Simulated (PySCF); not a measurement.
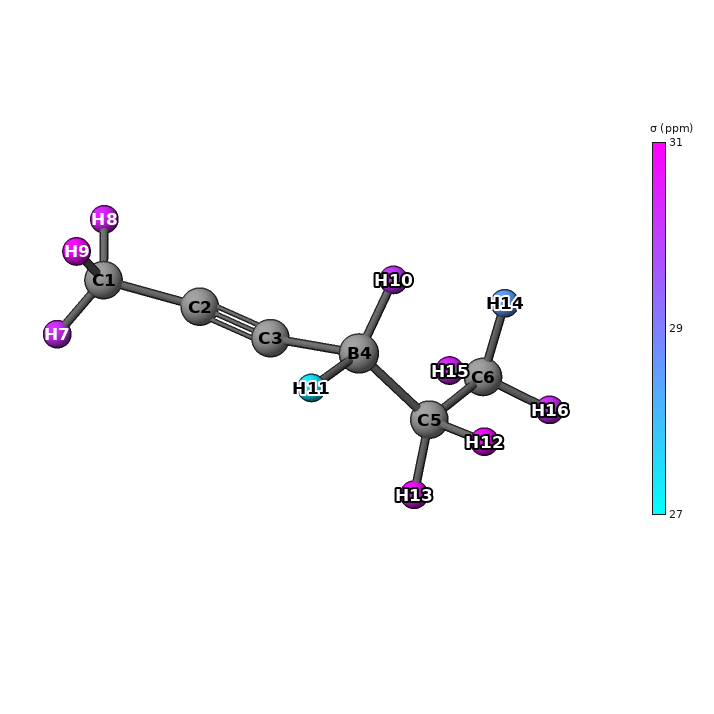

Atoms are coloured by their isotropic NMR shieldings (H only, the others grey). The species has charge −1 and is a spin singlet. Geometry: a frame of a GFN2-xTB molecular-dynamics simulation, not a minimum. Level of theory: GIAO PBE0/pcSseg-1 NMR shielding, non-relativistic, gas phase (PySCF 2.14.0).

Question: Which H atom is the most shielded (lowest chemical shift)?

Answer: H9 (30.81 ppm).

Question: Which H atom is the least shielded (highest chemical shift)?

Answer: H11 (27.45 ppm).

Question: How wide is the range of H shifts?

Answer: 3.36 ppm.

List the isotropic NMR shieldings of the H atoms.

```json
{"atom": "H7", "σ (ppm)": "30.24"}
{"atom": "H8", "σ (ppm)": "30.46"}
{"atom": "H9", "σ (ppm)": "30.81"}
{"atom": "H10", "σ (ppm)": "30.14"}
{"atom": "H11", "σ (ppm)": "27.45"}
{"atom": "H12", "σ (ppm)": "30.76"}
{"atom": "H13", "σ (ppm)": "30.76"}
{"atom": "H14", "σ (ppm)": "28.54"}
{"atom": "H15", "σ (ppm)": "30.42"}
{"atom": "H16", "σ (ppm)": "30.27"}
```

Cost: the PBE0/pcSseg-1 NMR shielding run behind this (16 atoms in its input) needed 37 s of wall time on one thread (processor not recorded).
